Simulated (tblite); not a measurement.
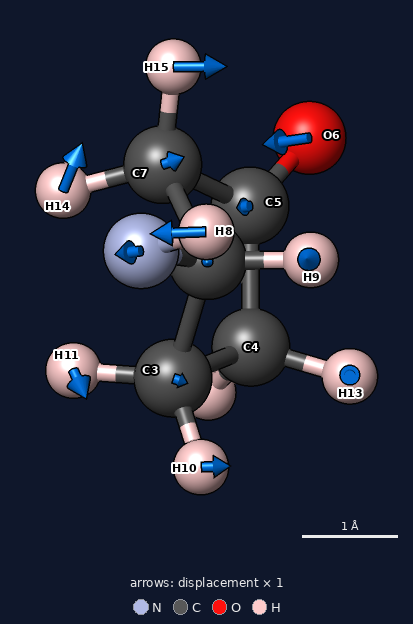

A relaxation of C5H8NO (multiplicity 2). The starting structure is drawn; blue arrows show the displacements, at their true length. The two geometries are superimposed by the best rigid fit.

The picture is a ball-and-stick view, seen from a free direction.

The calculation used GFN2-xTB geometry optimisation, gas phase in tblite 0.8.0. 

### What did the optimiser do to the structure, and how much energy did it gain?

Over 57 geometry steps the energy falls by 0.609 eV. The largest moves after the best rigid fit, 0.60 Å, are those of O and H atoms. By element the largest moves are H 0.60 Å, O 0.60 Å, N 0.34 Å, C 0.27 Å. Near-neighbour distances that change, for instance: C–N 1.438 → 1.390 Å, H–N 1.057 → 1.016 Å, C–C 1.519 → 1.554 Å, C–C 1.550 → 1.520 Å. Among the angles between lasting bonds that change: C–C–C 97.0° → 105.6°, C–C–C 97.8° → 105.1°, H–C–H 115.6° → 108.8°. Cost: 0.3 s on 1 thread of Intel(R) Xeon(R) CPU @ 2.60GHz, with other jobs on the host.
